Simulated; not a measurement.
## CsAsH4: geometry relaxation (part 1 of 2)

System: CsAsH4 (Immm, 6 atoms in the cell).
Method: DFT, r2SCAN+rVV10, plane waves, PAW, no spin polarisation.

The structure was built on a prototype by a generator; it need not be a known phase. The geometry comes from this level: PBEsol. Figures and captions count atoms from 1; the log counts them from 0 in places.

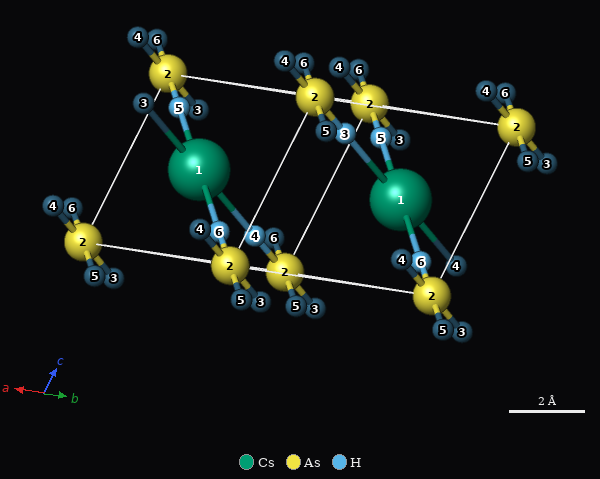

Figure 1. The input geometry (ball-and-stick view of the cell of the calculation, seen at an oblique angle; neighbours outside the cell are drawn fainter; atoms are numbered from 1 in the order of the input). An atom can appear more than once, as a periodic image.

**Input file**
```yaml
crystal:
  lattice:
    - [-3.753276841, 3.1449230355, 3.1852481329]
    - [3.753276841, -3.1449230355, 3.1852481329]
    - [3.753276841, 3.1449230355, -3.1852481329]
  atoms:
    - { symbol: Cs, position: [0.0, 0.5, 0.5] }
    - { symbol: As, position: [0.0, 0.0, 0.0] }
    - { symbol: H, position: [0.6481472648, 0.8252125919, 0.8229385565] }
    - { symbol: H, position: [0.3518527352, 1.1747912918, 1.1770653271] }
    - { symbol: H, position: [0.9977259646, 0.1747874081, -0.1770653271] }
    - { symbol: H, position: [0.0022740354, -0.1747912918, 0.1770614435] }
kpoints:
  mp_grid: { grid: [6, 6, 6] }
hamiltonian:
  xc: r2scan
  dispersion: rvv10
scf:
  occupations: { method: fermi_dirac, width: 0.03 }
relax:
  f_tol: 0.01
  cell: {}
  max_steps: 120
output:
  write_density: true
  write_potential: true
  elf: true
  volumetric_format: npy
```

Hardware: 2 threads of Arm Neoverse V2, 112 GiB of memory available, shared host.

Launch command:
```bash
dft run input.yaml --threads 2 --pin off --max-ram 2211MiB --backend cpu --events-out ev --progress --plain --runs-dir out
```

**Log**
```
Warning: the atoms were moved onto the symmetric positions of the space group found under crystal.symmetry.tolerance 1.0e-5 (fractional; no operation is sought that the atoms, as they stand in a round, miss by more than twice it, and no atom is moved by as much as it), and the run uses the moved positions. Before a round's move an operation carried an atom to 2.92e-5 Å from where it should land, the largest such distance. Atom 3 (counting from 0) moved farthest, by 1.46e-5 Å; the longest move in fractions of the cell, of whichever atom, is 0.27 of the tolerance, in 1 round. To run the atoms as typed, lower crystal.symmetry.tolerance until the operations that they miss are no longer found, or set crystal.symmetry.detect: false (a key that needs symmetry detection or time reversal refuses this as the deck is read). The positions used, in the order of the run's atom list: position: [0.0, 0.5, 0.5]; position: [0.0, 0.0, 0.0]; position: [0.648147264775, 0.8252106500749999, 0.8229366147]; position: [0.351852735225, 1.174789349925, 1.1770633853]; position: [0.997725964625, 0.17478934992500003, -0.1770633853]; position: [0.0022740353749999657, -0.17478934992500003, 0.17706338530000001];
Engine: dft, aarch64-unknown-linux-gnu
Pseudopotentials: kind: paw
Pseudopotential: Cs, paw, valence charge 9, recommended cutoff 500 eV (meta_gga), Cs.paw
Pseudopotential: As, paw, valence charge 15, recommended cutoff 500 eV (meta_gga), As.paw
Pseudopotential: H, paw, valence charge 1, recommended cutoff 500 eV (meta_gga), H.paw
Functional definition: r2SCAN+rVV10
  parameter k0 = 0.174
  parameter k1 = 0.065
  parameter a1 = 4.9479
  exchange = r2scan_x(k0 = k0, k1 = k1, a1 = a1)
  correlation = r2scan_c + rvv10(11.95, 0.0093)
Crystal: 6 atoms, lattice volume = 150.392 Å³
Basis set: ecut = 500 eV, 3849 PW (Γ), exchange–correlation on 192×192×192 points (64 copies of the dense FFT grid, shifted against one another)
Bands: 20, of which v1, the nominal top of the filled ones, is band 14 counted from 1 (13 counted from 0)
Symmetry: 8 space group operations
Space group: Immm (ITA 71), of the structure as read, at distance tolerance 5.3e-5 Å
k-points: 46 of 216
Non-local potential: Cs, projectors of the file, l = 0: 3, l = 1: 2, l = 2: 2, l = 3: 2
Non-local potential: As, projectors of the file, l = 0: 2, l = 1: 2, l = 2: 3, l = 3: 1
Non-local potential: H, projectors of the file, l = 0: 2, l = 1: 1
PAW form: soft (Blöchl's): semilocal exchange-correlation on the pseudo side does not see the compensation charge
rVV10 density: all electrons in the spheres
PAW frozen core: Cs, regenerated for the run's functional (the file was generated under x = pbe(κ = 0.804, μ = 0.2195149727645171), c = pbe(β = 0.06672455060314922))
PAW frozen core: As, regenerated for the run's functional (the file was generated under x = pbe(κ = 0.804, μ = 0.2195149727645171), c = pbe(β = 0.06672455060314922))
PAW one-centre angular grid: Cs, 302 points (default); XC on 160 Gauss nodes
PAW one-centre angular grid: As, 590 points (default); XC on 160 Gauss nodes
PAW one-centre angular grid: H, 302 points (default); XC on 160 Gauss nodes
Initial density: superposition of atomic densities (neutral atoms: chi_scale 0, normalization atom), corrected by the library's trained network
Initial wavefunctions: pseudopotential atomic-orbital guess
Functional: x = r2scan, c = r2scan + rvv10(b = 11.95, C = 0.0093); τ floored in thin density (d = 2e-4 eV/Å³)
SCF iter   1: F=—  HF=-10609.149556 eV  |F-HF|=—  |Δ(HF+E_count)|=         —  Δρ=7.14e-3  dr2=5.11e-2  dr2_τ=1.61e-2  ethr=1.77e-3  ⟨swp⟩=6.7  Hψ=5386  notcnv=0  defer=2
preconditioner: auto → Resta (q_TF=auto, 2.062 Å⁻¹)  ε∞=2.2  [insulator: Δε(μ)=1.133 eV  Ē_g=11.047 eV  σ=0.030 eV  W_gap=1.00  n_scr=18 (ndim 8)  ℏωp=12.1 eV  f_vac=0.273  D(μ)=0.00/eV (n_scr^D=0)  ε∞_Penn≈2.2]
SCF iter   2: F=—  HF=-10609.148490 eV  |F-HF|=—  |Δ(HF+E_count)|=   1.07e-3  Δρ=3.93e-3  dr2=1.58e-2  dr2_τ=2.78e-4  ethr=1.82e-4  ⟨swp⟩=3.1  Hψ=2079  notcnv=0  defer=60
SCF iter   3: F=—  HF=-10609.157093 eV  |F-HF|=—  |Δ(HF+E_count)|=   8.60e-3  Δρ=5.88e-4  dr2=1.07e-3  dr2_τ=2.15e-5  ethr=5.65e-5  ⟨swp⟩=3.0  Hψ=1815  notcnv=0  defer=60
SCF iter   4: F=—  HF=-10609.156659 eV  |F-HF|=—  |Δ(HF+E_count)|=   4.34e-4  Δρ=2.53e-4  dr2=1.29e-4  dr2_τ=3.09e-6  ethr=3.81e-6  ⟨swp⟩=2.0  Hψ=1669  notcnv=0  defer=60
SCF iter   5: F=—  HF=-10609.156881 eV  |F-HF|=—  |Δ(HF+E_count)|=   2.21e-4  Δρ=8.31e-5  dr2=2.08e-5  dr2_τ=4.42e-7  ethr=4.62e-7  ⟨swp⟩=3.0  Hψ=1693  notcnv=0  defer=60
SCF iter   6: F=—  HF=-10609.156906 eV  |F-HF|=—  |Δ(HF+E_count)|=   2.54e-5  Δρ=1.51e-5  dr2=2.91e-7  dr2_τ=1.95e-8  ethr=7.43e-8  ⟨swp⟩=2.0  Hψ=1564  notcnv=0  defer=60
SCF iter   7: F=-10609.156907 eV  HF=-10609.156907 eV  |F-HF|=4.63e-8  |Δ(HF+E_count)|=   5.15e-7  Δρ=4.68e-6  dr2=2.66e-8  dr2_τ=6.47e-10  ethr=3.57e-10  ⟨swp⟩=8.5  Hψ=5255  notcnv=0
SCF 1 converged in 7 iterations: F = -10609.156907 eV  dr2 = 2.66e-8
  greatest PAW one-centre occupation: 1.000 electrons in one spin orbital (limit 2), on the As atom at site 1 (counted from 0), in its partial waves of l = 2
relax step   1: F+E_penalty+E_count = -10609.15690660 eV  Δ(F+E_penalty+E_count) = +0.000e0 eV  max|allowed force component| = 1.628e-1 eV/Å  Δτ_max = 0.0000 Å  P = -0.367 GPa  Ω = 150.392 Å³  (7 SCF iters, dr2 threshold 1.00e-7 eV, accepted)
Crystal: 6 atoms, lattice volume = 151.490 Å³
Basis set: ecut = 500 eV, 3873 PW (Γ), exchange–correlation on 192×192×192 points (64 copies of the dense FFT grid, shifted against one another)
rVV10 density: all electrons in the spheres
Initial density: handed on by an earlier stage of this run
Initial wavefunctions: those handed on with the density
iter 1 solved again at ethr=7.89e-6 eV; its pass at ethr=3.10e-3 eV (dr2=2.21e-3 eV) is discarded
SCF iter   1: F=—  HF=-10609.163956 eV  |F-HF|=—  |Δ(HF+E_count)|=         —  Δρ=1.23e-3  dr2=2.32e-3  dr2_τ=1.93e-4  ethr=7.89e-6  ⟨swp⟩=2.4  Hψ=5710  notcnv=0
preconditioner: auto → Resta (q_TF=auto, 2.059 Å⁻¹)  ε∞=2.2  [insulator: Δε(μ)=1.170 eV  Ē_g=10.996 eV  σ=0.030 eV  W_gap=1.00  n_scr=18 (ndim 8)  ℏωp=12.1 eV  f_vac=0.276  D(μ)=0.00/eV (n_scr^D=0)  ε∞_Penn≈2.2]
SCF iter   2: F=—  HF=-10609.164172 eV  |F-HF|=—  |Δ(HF+E_count)|=   2.16e-4  Δρ=5.55e-4  dr2=3.03e-4  dr2_τ=9.14e-6  ethr=7.89e-6  ⟨swp⟩=2.3  Hψ=1586  notcnv=0
SCF iter   3: F=—  HF=-10609.164163 eV  |F-HF|=—  |Δ(HF+E_count)|=   8.92e-6  Δρ=1.23e-4  dr2=1.28e-5  dr2_τ=6.29e-7  ethr=1.08e-6  ⟨swp⟩=2.0  Hψ=1517  notcnv=0
SCF iter   4: F=—  HF=-10609.164164 eV  |F-HF|=—  |Δ(HF+E_count)|=   6.89e-7  Δρ=3.64e-5  dr2=1.93e-6  dr2_τ=5.05e-8  ethr=4.57e-8  ⟨swp⟩=2.0  Hψ=1564  notcnv=0
SCF iter   5: F=-10609.164165 eV  HF=-10609.164165 eV  |F-HF|=2.13e-7  |Δ(HF+E_count)|=   1.17e-6  Δρ=6.47e-6  dr2=1.11e-7  dr2_τ=1.35e-9  ethr=2.14e-9  ⟨swp⟩=9.0  Hψ=5206  notcnv=0
SCF 2 converged in 5 iterations: F = -10609.164165 eV  dr2 = 1.11e-7
relax step   2: F+E_penalty+E_count = -10609.16416541 eV  Δ(F+E_penalty+E_count) = -7.259e-3 eV  max|allowed force component| = 1.973e-2 eV/Å  Δτ_max = 0.0143 Å  P = -0.026 GPa  Ω = 151.490 Å³  energy of the carried Pulay correction = -1.051e-4 eV  (5 SCF iters, dr2 threshold 6.00e-7 eV, accepted)
Crystal: 6 atoms, lattice volume = 151.799 Å³
Basis set: ecut = 500 eV, 3881 PW (Γ), exchange–correlation on 192×192×192 points (64 copies of the dense FFT grid, shifted against one another)
rVV10 density: all electrons in the spheres
iter 1 solved again at ethr=2.07e-7 eV; its pass at ethr=3.10e-3 eV (dr2=5.80e-5 eV) is discarded
SCF iter   1: F=—  HF=-10609.164149 eV  |F-HF|=—  |Δ(HF+E_count)|=         —  Δρ=1.99e-4  dr2=5.63e-5  dr2_τ=7.63e-6  ethr=2.07e-7  ⟨swp⟩=2.0  Hψ=5415  notcnv=0
preconditioner: auto → Resta (q_TF=auto, 2.058 Å⁻¹)  ε∞=2.2  [insulator: Δε(μ)=1.167 eV  Ē_g=10.990 eV  σ=0.030 eV  W_gap=1.00  n_scr=18 (ndim 8)  ℏωp=12.1 eV  f_vac=0.276  D(μ)=0.00/eV (n_scr^D=0)  ε∞_Penn≈2.2]
SCF iter   2: F=—  HF=-10609.164199 eV  |F-HF|=—  |Δ(HF+E_count)|=   5.01e-5  Δρ=9.11e-5  dr2=8.18e-6  dr2_τ=2.62e-7  ethr=2.01e-7  ⟨swp⟩=2.0  Hψ=1326  notcnv=0
SCF iter   3: F=—  HF=-10609.164223 eV  |F-HF|=—  |Δ(HF+E_count)|=   2.43e-5  Δρ=2.21e-5  dr2=6.11e-7  dr2_τ=1.94e-8  ethr=2.92e-8  ⟨swp⟩=2.0  Hψ=1516  notcnv=0
SCF iter   4: F=—  HF=-10609.164224 eV  |F-HF|=—  |Δ(HF+E_count)|=   4.30e-7  Δρ=6.69e-6  dr2=1.38e-7  dr2_τ=1.55e-9  ethr=2.18e-9  ⟨swp⟩=2.0  Hψ=1563  notcnv=0
SCF iter   5: F=-10609.164224 eV  HF=-10609.164224 eV  |F-HF|=2.01e-8  |Δ(HF+E_count)|=   1.74e-7  Δρ=1.33e-6  dr2=7.17e-9  dr2_τ=1.05e-10  ethr=8.69e-11  ⟨swp⟩=6.3  Hψ=5061  notcnv=0
SCF 3 converged in 5 iterations: F = -10609.164224 eV  dr2 = 7.17e-9
relax step   3: F+E_penalty+E_count = -10609.16422372 eV  Δ(F+E_penalty+E_count) = -5.831e-5 eV  max|allowed force component| = 7.845e-3 eV/Å  Δτ_max = 0.0026 Å  P = +0.009 GPa  Ω = 151.799 Å³  energy of the carried Pulay correction = -1.346e-4 eV  (5 SCF iters, dr2 threshold 2.43e-8 eV, accepted)
rVV10 density: all electrons in the spheres
Initial wavefunctions: pseudopotential atomic-orbital guess (no wavefunctions were taken with the density)
iter 1 solved again at ethr=2.75e-8 eV; its pass at ethr=3.10e-3 eV (dr2=7.70e-6 eV) is discarded
SCF iter   1: F=—  HF=-10609.164337 eV  |F-HF|=—  |Δ(HF+E_count)|=         —  Δρ=9.31e-6  dr2=1.66e-8  dr2_τ=1.93e-8  ethr=2.75e-8  ⟨swp⟩=3.2  Hψ=8144  notcnv=0
preconditioner: auto → Resta (q_TF=auto, 2.058 Å⁻¹)  ε∞=2.2  [insulator: Δε(μ)=1.164 eV  Ē_g=10.989 eV  σ=0.030 eV  W_gap=1.00  n_scr=18 (ndim 8)  ℏωp=12.1 eV  f_vac=0.276  D(μ)=0.00/eV (n_scr^D=0)  ε∞_Penn≈2.2]
SCF iter   2: F=—  HF=-10609.164363 eV  |F-HF|=—  |Δ(HF+E_count)|=   2.59e-5  Δρ=4.78e-6  dr2=5.66e-9  dr2_τ=1.20e-8  ethr=5.95e-11  ⟨swp⟩=2.1  Hψ=1559  notcnv=0
SCF iter   3: F=—  HF=-10609.164363 eV  |F-HF|=—  |Δ(HF+E_count)|=   2.33e-7  Δρ=5.50e-7  dr2=4.98e-10  dr2_τ=7.25e-11  ethr=2.02e-11  ⟨swp⟩=2.0  Hψ=1288  notcnv=0
SCF iter   4: F=-10609.164363 eV  HF=-10609.164363 eV  |F-HF|=7.77e-10  |Δ(HF+E_count)|=   1.99e-9  Δρ=2.66e-7  dr2=5.39e-11  dr2_τ=3.55e-11  ethr=1.00e-12  ⟨swp⟩=5.5  Hψ=4907  notcnv=0
SCF 4 converged in 4 iterations: F = -10609.164363 eV  dr2 = 5.39e-11
relax step   4: F+E_penalty+E_count = -10609.16436286 eV  Δ(F+E_penalty+E_count) = -1.391e-4 eV  max|allowed force component| = 7.824e-3 eV/Å  Δτ_max = 0.0000 Å  P = +0.010 GPa  Ω = 151.799 Å³  stress off target by 4.10e-2 GPa  SCF on the basis re-selected at this cell (its energy is not comparable with the rows above)  (4 SCF iters)
```

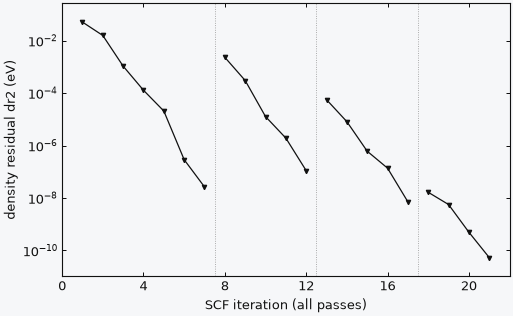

Figure 2. Convergence of the self-consistent field: density residual dr2 against the SCF iteration. The dotted lines part the SCF passes of the relaxation: geometry steps, rejected trials and re-solves on a re-selected basis. The passes take 7, 5, 5 and 4 iterations.

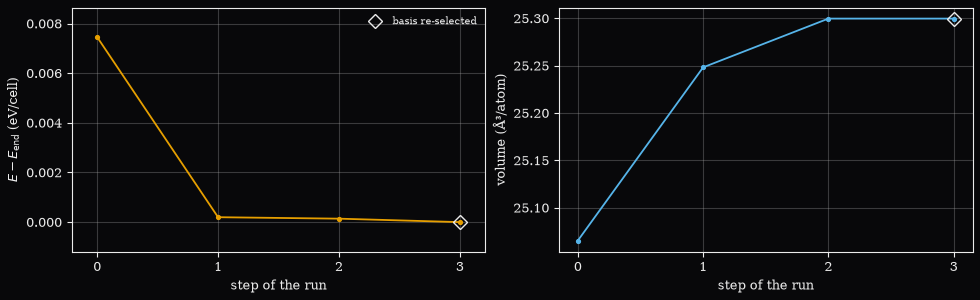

Figure 3. Progress of the relaxation, step by step (the first geometry is step 0 here and step 1 in the log).

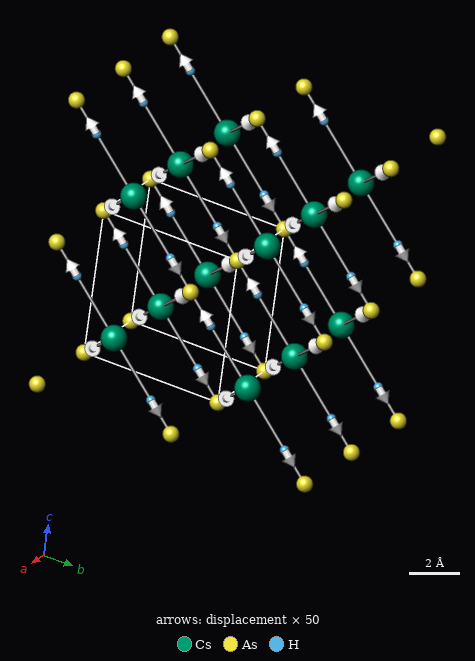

Figure 4. The starting structure with the displacements (without the part carried along by the change of the cell) as white arrows, magnified 50 times (ball-and-stick view of the cell of the calculation, repeated 2 × 2 × 2, seen slightly off an axis). The largest moves relative to the cell, 0.016 Å, are those of H3, H4, H5 and H6. Cs and As stay in place. Cell: a = b = c 5.842 → 5.863 Å (+0.4 %), α 100.0° → 99.7°, β 114.9° → 115.1°, γ 113.9° → 114.1°. Volume +0.9 %. Among the contacts that change: Cs1–H3 2.901 → 2.921 Å, As2–H3 1.575 → 1.560 Å. The space group stays Immm (No. 71). After 2 geometry steps the energy has fallen by 7.3 meV per cell of the calculation. The largest force component goes from 0.16 to 0.0078 eV/Å. Pressure: −0.37 GPa at the start and 0.01 GPa at the end. A last SCF at the same geometry on a re-selected plane-wave basis shifts the energy by −0.1 meV per cell of the calculation. (Atoms are counted from 1 in the order of the input.)

```
basis re-selected at this cell: Δ(F+E_penalty+E_count) = -1.391e-4 eV, ΔP = +0.001 GPa vs the last step (what re-selecting the basis moved, of the pressure what is left beyond the Pulay correction that the steps carried, after the strain that the cell walked since its last selection, with what the two solves' SCF thresholds leave and, on support functions, any second-order correction that the steps lacked; it is no measure of the basis error at this ecutwfc). This SCF's stress stands 4.10e-2 GPa from its target on what of the cell is left free (relax.cell.stress_tol is 5.00e-2 GPa) and its largest allowed force component is 7.82e-3 eV/Å (relax.f_tol is 1.00e-2 eV/Å): within both
SCF converged after 4 iterations
Free energy (F): -10609.164363 eV
Harris-Foulkes:  -10609.164363 eV  (|F-HF|=7.77e-10)
Internal energy: -10609.164363 eV  (E = F + TS)
E sigma→0 (E₀):  -10609.164363 eV
Fermi energy:    1.735894 eV
```

Time and hardware: the r2SCAN+rVV10 relaxation behind this (6 atoms in its input) took 46 s on 2 threads of Arm Neoverse V2. The machine was shared, and the program was a development build.
